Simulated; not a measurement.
**Ti6ClO12: geometry relaxation (part 5 of 5)**

The same run, continued: Ti6ClO12 (slab, 19 atoms in the cell); DFT PBE+D3(BJ), scalar-relativistic, plane waves, PAW, spin-polarised; cutoff 420 eV, 9×4×1 k-mesh, Gaussian smearing of 0.05 eV, collinear spins. The structure derives from an entry of the Crystallography Open Database. The input holds or restrains some coordinates.

Geometry of the input (Å; fractional positions):
```
2.9543  0.0000  0.0000
0.0000  6.5169  0.0000
0.0000  0.0000  28.0666
O  0.0000  0.0000  0.3029
Ti 0.0000  0.5000  0.3483
Ti 0.5000  0.0000  0.3483
O  0.5000  0.3044  0.3483
O  0.5000  0.6956  0.3483
O  0.0000  0.0000  0.3937
O  0.0000  0.5000  0.4189
Ti 0.0000  0.0000  0.4661
Ti 0.5000  0.5000  0.4626
O  0.5000  0.7979  0.4641
O  0.5000  0.2021  0.4641
O  0.0000  0.5000  0.5100
O  0.0000  0.0000  0.5336
Ti 0.0000  0.5000  0.5750
Ti 0.5000  0.0000  0.5862
O  0.5000  0.3135  0.5863
O  0.5000  0.6865  0.5863
O  0.0000  0.0000  0.6248
Cl 0.5000  0.3135  0.6468
```

## Trajectory as extended XYZ, continued
```
19
Lattice="2.9543 0.0000 0.0000 0.0000 6.5169 0.0000 0.0000 0.0000 28.0666" Properties=species:S:1:pos:R:3:forces:R:3 step=17 energy=-22911.89122 accepted=F
O     0.0000    0.0000    8.5000    0.0000  -0.0060   1.4378
Ti    0.0000    3.2585    9.7749    0.0000  -0.0124   3.0206
Ti    1.4771    0.0000    9.7749    0.0000   0.0088  -1.9786
O     1.4771    1.9836    9.7749    0.0000   1.8572  -0.8978
O     1.4771    4.5333    9.7749    0.0000  -1.8539  -0.9038
O     0.0000    0.0000   11.0497    0.0000   0.0166   0.7861
O     0.0000    3.2585   11.7585    0.0000   0.0446  -1.2588
Ti    0.0000    0.1227   13.1443    0.0000  -0.1242  -0.1026
Ti    1.4771    3.3941   13.0195    0.0000  -0.0925  -0.2096
O     1.4771    5.2188   13.0331    0.0000   0.2135   0.0491
O     1.4771    1.3215   13.0360    0.0000  -0.0402  -0.0363
O     0.0000    3.2606   14.3158    0.0000   0.0132   0.2227
O     0.0000    0.0405   14.9878    0.0000  -0.0679   0.1285
Ti    0.0000    3.2868   16.1809    0.0000  -0.0311  -0.2535
Ti    1.4771    0.0450   16.4971    0.0000  -0.1294  -0.2793
O     1.4771    2.0359   16.4053    0.0000   0.0691   0.0573
O     1.4771    4.4996   16.3542    0.0000   0.1761   0.0408
O     0.0000   -0.0033   17.5535    0.0000  -0.0023   0.1482
Cl    1.4771    3.4827   19.3550    0.0000  -0.0393   0.0293
19
Lattice="2.9543 0.0000 0.0000 0.0000 6.5169 0.0000 0.0000 0.0000 28.0666" Properties=species:S:1:pos:R:3:forces:R:3 step=19 energy=-22911.90059 accepted=F
O     0.0000    0.0000    8.5000    0.0000  -0.0059   1.4602
Ti    0.0000    3.2585    9.7749    0.0000  -0.0116   2.9514
Ti    1.4771    0.0000    9.7749    0.0000   0.0090  -2.0385
O     1.4771    1.9836    9.7749    0.0000   1.8752  -0.8864
O     1.4771    4.5333    9.7749    0.0000  -1.8741  -0.8922
O     0.0000    0.0000   11.0497    0.0000   0.0137   0.7956
O     0.0000    3.2585   11.7585    0.0000  -0.0090  -1.3304
Ti    0.0000    0.1070   13.1385    0.0000  -0.0992   0.0229
Ti    1.4771    3.3847   13.0093    0.0000  -0.0453  -0.0170
O     1.4771    5.2154   13.0208    0.0000   0.0754   0.0173
O     1.4771    1.3111   13.0408    0.0000   0.0536  -0.0230
O     0.0000    3.2664   14.3142    0.0000  -0.0131   0.0086
O     0.0000   -0.0081   14.9876    0.0000   0.0036  -0.0546
Ti    0.0000    3.2464   16.1695    0.0000   0.0261   0.0104
Ti    1.4771   -0.0099   16.4862    0.0000  -0.0391   0.0345
O     1.4771    2.0091   16.3820    0.0000   0.0556  -0.0602
O     1.4771    4.4781   16.3865    0.0000  -0.0185  -0.0652
O     0.0000   -0.0163   17.5549    0.0000   0.0138  -0.0377
Cl    1.4771    3.2798   19.3035    0.0000  -0.0104   0.1044
19
Lattice="2.9543 0.0000 0.0000 0.0000 6.5169 0.0000 0.0000 0.0000 28.0666" Properties=species:S:1:pos:R:3:forces:R:3 step=21 energy=-22911.90461 accepted=F
O     0.0000    0.0000    8.5000    0.0000  -0.0066   1.4739
Ti    0.0000    3.2585    9.7749    0.0000  -0.0143   2.9498
Ti    1.4771    0.0000    9.7749    0.0000   0.0102  -2.0864
O     1.4771    1.9836    9.7749    0.0000   1.8754  -0.8842
O     1.4771    4.5333    9.7749    0.0000  -1.8725  -0.8890
O     0.0000    0.0000   11.0497    0.0000  -0.0047   0.8192
O     0.0000    3.2585   11.7585    0.0000  -0.0033  -1.3396
Ti    0.0000    0.1074   13.1334    0.0000  -0.0374   0.0270
Ti    1.4771    3.3886   13.0084    0.0000  -0.1541  -0.0173
O     1.4771    5.2102   13.0230    0.0000   0.1900   0.0091
O     1.4771    1.3093   13.0328    0.0000   0.0121   0.0019
O     0.0000    3.2628   14.3142    0.0000   0.0000  -0.0230
O     0.0000   -0.0030   14.9845    0.0000   0.0064  -0.0781
Ti    0.0000    3.2548   16.1668    0.0000  -0.0202  -0.0156
Ti    1.4771   -0.0052   16.4808    0.0000   0.0043   0.0193
O     1.4771    2.0212   16.3799    0.0000  -0.0019  -0.0022
O     1.4771    4.4861   16.3810    0.0000   0.0139   0.0003
O     0.0000   -0.0070   17.5483    0.0000   0.0069  -0.0033
Cl    1.4771    3.2719   19.3643    0.0000  -0.0043   0.0383
19
Lattice="2.9543 0.0000 0.0000 0.0000 6.5169 0.0000 0.0000 0.0000 28.0666" Properties=species:S:1:pos:R:3:forces:R:3 step=23 energy=-22911.90800
O     0.0000    0.0000    8.5000    0.0000  -0.0054   1.4807
Ti    0.0000    3.2585    9.7749    0.0000  -0.0119   2.9016
Ti    1.4771    0.0000    9.7749    0.0000   0.0086  -2.1061
O     1.4771    1.9836    9.7749    0.0000   1.8886  -0.8774
O     1.4771    4.5333    9.7749    0.0000  -1.8863  -0.8812
O     0.0000    0.0000   11.0497    0.0000   0.0003   0.8161
O     0.0000    3.2585   11.7585    0.0000   0.0045  -1.3404
Ti    0.0000    0.0894   13.1316    0.0000  -0.0001   0.0090
Ti    1.4771    3.3646   13.0060    0.0000   0.0037   0.0031
O     1.4771    5.2139   13.0238    0.0000  -0.0032  -0.0001
O     1.4771    1.3138   13.0323    0.0000   0.0032  -0.0020
O     0.0000    3.2653   14.3133    0.0000  -0.0007  -0.0054
O     0.0000   -0.0002   14.9826    0.0000  -0.0018  -0.0057
Ti    0.0000    3.2560   16.1648    0.0000  -0.0025   0.0086
Ti    1.4771   -0.0037   16.4808    0.0000   0.0035   0.0038
O     1.4771    2.0254   16.3832    0.0000   0.0001   0.0010
O     1.4771    4.4880   16.3895    0.0000   0.0038  -0.0045
O     0.0000    0.0001   17.5478    0.0000  -0.0016  -0.0027
Cl    1.4771    3.2643   19.4153    0.0000  -0.0029   0.0014
```

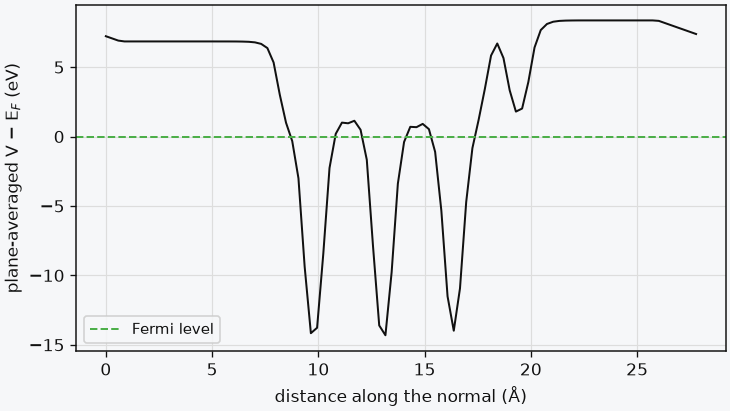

Figure 1. Plane average of the electrostatic potential energy of an electron across the cell, from the Fermi level. The vacuum level lies 8.36 eV above the Fermi level on the upper side and 6.85 eV on the lower.

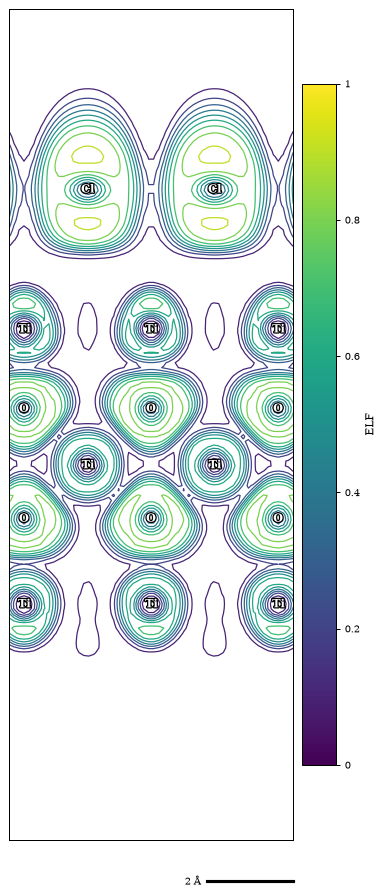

Figure 2. Electron localisation function on the (010) plane of the calculation cell, a cut from vacuum to vacuum. The section cuts through Ti, O and Cl sites. Ti–O (1.85 Å): the ELF is about 0.25 at the midpoint; a polar contact without a shared pair, in a metal. Ti–O (1.94 Å): the ELF is about 0.20 at the midpoint; no shared pair; the contact is polar. Ti–O (1.98 Å): the ELF is about 0.20 at the midpoint; no shared pair; the contact is polar. The strong features right at Ti lie inside the PAW spheres (semicore, d or f shells) and say nothing about bonding. The fields are those of the smooth PAW valence density.

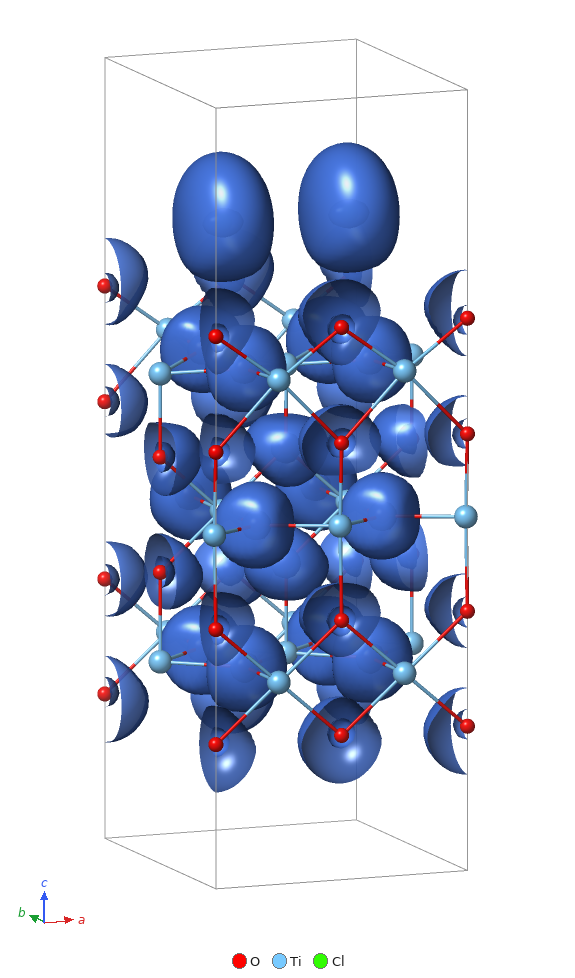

Figure 3. Isosurface of the ELF at 0.65 (blue), seen slightly off an axis. Core shells and regions of very low density are left out. Sticks mark near contacts. Counts are for one cell; the picture repeats the cell along the surface. Profiles from the grid: Ti–O (1.82 Å): the ELF is about 0.25 at the midpoint; no shared pair; the contact is polar.

Run time: a run of the PBE+D3(BJ) relaxation behind this (19 atoms in its input) took 18 min (wall time) on 4 threads of Intel Xeon 6975P-C (Granite Rapids), with a peak memory of 2.3 GiB. The command was `dft run input.yaml --threads 4 --pin off --max-ram 10240MiB --backend cpu --events-out ev --progress --plain --runs-dir out`. The host was shared, and the program was a development build.
